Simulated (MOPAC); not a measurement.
**CH7GaGeO2 (SMILES O[CH2][GaH][O][GeH3]): PM7-**

What is the vertical ionisation energy of CH7GaGeO2 at PM7-? 

The results are computed with MOPAC 23.2.5.

7 further runs of the same task are left out: 1 that didn't finish, 6 set aside as unsound or not needed.

## Step 1: The system as given

CH7GaGeO2 has 12 atoms, charge 0, and is taken as a singlet. As SMILES, `O[CH2][GaH][O][GeH3]`. Geometry: optimised at PM7-. This is one conformer, not always the lowest.

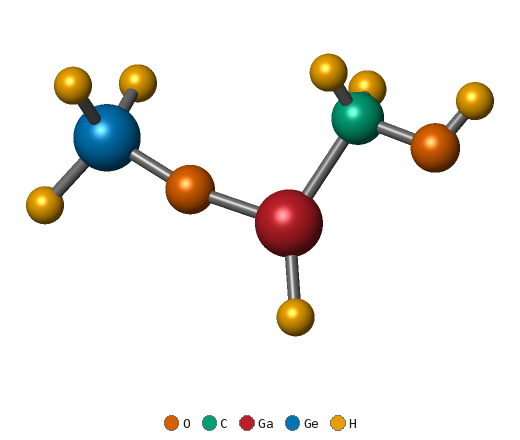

The structure, seen from a chosen angle (oxygen orange, carbon teal, gallium red, germanium blue, hydrogen amber).

## Step 2: The harmonic vibrations at PM7-

job.mop

```
FORCE THERMO PM7- AUX(PRECISION=6) THREADS=1
CH7GaGeO2 frequencies
O[CH2][GaH][O][GeH3]
O     -1.741781 +1    -0.686461 +1     2.308696 +1
C     -0.761094 +1    -0.061043 +1     1.509164 +1
Ga    -0.848445 +1    -1.089735 +1    -0.191141 +1
O      0.338656 +1    -0.321312 +1    -1.243561 +1
Ge     1.506550 +1     0.607430 +1    -1.954917 +1
H     -1.794927 +1    -0.256509 +1     3.184939 +1
H     -1.009187 +1     0.994608 +1     1.349264 +1
H      0.227020 +1    -0.143478 +1     1.976276 +1
H     -1.579644 +1    -2.256255 +1    -0.809347 +1
H      2.671674 +1     0.662203 +1    -0.986640 +1
H      0.887618 +1     1.970453 +1    -2.195963 +1
H      1.862619 +1    -0.101983 +1    -3.248465 +1
```

On the command line:

```bash
$ mopac job.mop
```

job.out:

```text
MOPAC v23.2.5
PM7- CALCULATION RESULTS
[...]
           Empirical Formula: C H7 O2 Ga Ge  =    12 atoms
      MOLECULAR POINT GROUP   :   C1
[...]
 DIPOLE           X         Y         Z       TOTAL
 POINT-CHG.     1.574    -0.324    -0.001     1.607
 HYBRID        -0.072    -0.850     0.012     0.853
 SUM            1.502    -1.174     0.011     1.906
          GRADIENT NORM =   0.04409
[...]
          ZERO POINT ENERGY      44.458 KCAL/MOL
[...]
 FREQUENCY            15.20         O  1 -- C  2         +28.2% (999.0%)      0.0%
[...]
 FREQUENCY            25.64         Ge 5 -- H 12         +26.5% (999.0%)      0.0%
[...]
 FREQUENCY          2581.66         Ga 3 -- H  9         +99.8% (100.0%)    100.0%
[...]
 FREQUENCY          2645.29         C  2 -- H  7         +49.3% ( 72.6%)     97.9%
[...]
 FREQUENCY          2708.24         C  2 -- H  8         +49.5% ( 69.2%)     97.2%
[...]
 FREQUENCY          2817.28         O  1 -- H  6         +99.0% ( 99.6%)     99.1%
[...]
   TEMP. (K)   PARTITION FUNCTION   H.O.F.    ENTHALPY  HEAT CAPACITY ENTROPY
                                   KCAL/MOL   CAL/MOLE    CAL/K/MOL  CAL/K/MOL
 298.00  VIB.     0.1594D+05                  4254.2263    24.7752    33.5050
         ROT.     0.5229D+06                   888.2803     2.9808    29.1468
         INT.     0.8335D+10                  5142.5066    27.7560    62.6518
         TRA.     0.2600D+28                  1480.4672     4.9680    41.6817
         TOT.                      -93.007    6622.9738    32.7240   104.3335
 200.00  VIB.     0.1326D+04                  2141.8004    18.1520    24.9972
         ROT.     0.2875D+06                   596.1613     2.9808    27.9581
[...]
           FORCE CONSTANT IN CARTESIAN COORDINATES (Millidynes/A)
    ATOM   CHEMICAL       X               Y               Z
   NUMBER   SYMBOL  FORCE CONSTANT  FORCE CONSTANT  FORCE CONSTANT
      1       O        6.640832        4.610205        0.467796
      2       C        7.140530        5.756130        5.582498
      3      Ga        5.897092        6.434933        0.861354
      4       O        7.870349        0.523849        0.341316
      5      Ge        4.226194        3.096772        3.095436
      6       H        1.623423        3.741001        0.044844
      7       H        1.216237        1.264748        2.840790
      8       H        1.216505        1.270260        2.836918
      9       H        0.933662        3.150553        0.119579
     10       H        0.346436        1.211356        1.431467
[...]
 * JOB ENDED NORMALLY *
[...]
```

Wall time 0.18 s (1 thread of Arm Neoverse V2, shared host).

## Step 3: The doublet cation: the energy at PM7-

mol.mop

```
PM7- DOUBLET DISP 1SCF CHARGE=1 AUX(PRECISION=9) THREADS=1
CH7GaGeO2

O -1.741781 1 -0.686461 1 2.308696 1
C -0.761094 1 -0.061043 1 1.509164 1
Ga -0.848445 1 -1.089735 1 -0.191141 1
O 0.338656 1 -0.321312 1 -1.243561 1
Ge 1.506550 1 0.607430 1 -1.954917 1
H -1.794927 1 -0.256509 1 3.184939 1
H -1.009187 1 0.994608 1 1.349264 1
H 0.227020 1 -0.143478 1 1.976276 1
H -1.579644 1 -2.256255 1 -0.809347 1
H 2.671674 1 0.662203 1 -0.986640 1
H 0.887618 1 1.970453 1 -2.195963 1
H 1.862619 1 -0.101983 1 -3.248465 1
```

On the command line:

```bash
$ mopac mol.mop
```

mol.out (excerpt; [...] marks lines left out):

```text
MOPAC v23.2.5
PM7- CALCULATION RESULTS
[...]
           Empirical Formula: C H7 O2 Ga Ge  =    12 atoms
      MOLECULAR POINT GROUP   :   C1
[...]
     SCF FIELD WAS ACHIEVED
[...]
                              SUM =        119.61237 KCAL/MOL = FINAL HEAT OF FORMATION
          TOTAL ENERGY            =       -946.83567 EV
          ELECTRONIC ENERGY       =      -2832.91561 EV
          CORE-CORE REPULSION     =       1886.07994 EV
          COSMO AREA              =        151.68 SQUARE ANGSTROMS
          COSMO VOLUME            =        142.69 CUBIC ANGSTROMS
          IONIZATION POTENTIAL    =         14.615378 EV
          ALPHA SOMO LUMO (EV)    =        -14.718 -5.229
          BETA  SOMO LUMO (EV)    =        -14.615 -8.718
          NO. OF ALPHA ELECTRONS  =         15
          NO. OF BETA  ELECTRONS  =         14
          MOLECULAR WEIGHT        =        193.3901         POINT GROUP:  C1
[...]
                             CARTESIAN COORDINATES
   1    O       -1.741781000    -0.686461000     2.308696000
[...]
              NET ATOMIC CHARGES AND DIPOLE CONTRIBUTIONS
  ATOM NO.   TYPE          CHARGE      No. of ELECS.   s-Pop       p-Pop
    1          O          -0.505154        6.5052     1.84851     4.65664
    2          C          -0.114286        4.1143     1.09981     3.01447
    3         Ga           0.630766        2.3692     1.20356     1.16567
    4          O          -0.575802        6.5758     1.73511     4.84070
    5         Ge           0.307822        3.6922     1.08035     2.61183
    6          H           0.345722        0.6543     0.65428
    7          H           0.151180        0.8488     0.84882
    8          H           0.151245        0.8488     0.84876
    9          H           0.164106        0.8359     0.83589
   10          H           0.137116        0.8629     0.86288
   11          H           0.123942        0.8761     0.87606
   12          H           0.183343        0.8167     0.81666
 DIPOLE           X         Y         Z       TOTAL
 POINT-CHG.     2.005     1.306    -1.211     2.682
 HYBRID         0.021     0.255     0.428     0.499
 SUM            2.026     1.561    -0.783     2.675
[...]
                    (S**2)  =    0.770397
[...]
 * JOB ENDED NORMALLY *
[...]
```

Wall time 0.02 s (1 thread of Arm Neoverse V2, shared host).

## Step 4: What came out

At PM7-:

| quantity | value |
| --- | --- |
| run 2, PM7-: heat of formation | -93.0 kcal/mol |
| run 2, PM7-: lowest harmonic wavenumber | 15 cm⁻¹ |
| run 2, PM7-: highest harmonic wavenumber | 2817 cm⁻¹ |
| run 2, PM7-: zero-point energy | 186.0 kJ/mol |
| doublet cation: total energy | -34.79557 Eh |
| doublet cation: HOMO energy (over α and β) | -14.62 eV |
| doublet cation: LUMO energy (over α and β) | -8.72 eV |
| doublet cation: heat of formation | 119.6 kcal/mol |
| doublet cation: ⟨S²⟩ | 0.770 |
| vertical ionisation energy (to the doublet cation) | 9.220 eV |

**Reading.** The vertical ionisation energy comes to 9.22 eV (213 kcal/mol). All 30 modes (run 2, PM7-) are real, though the softest (15 cm⁻¹) is within numerical noise.
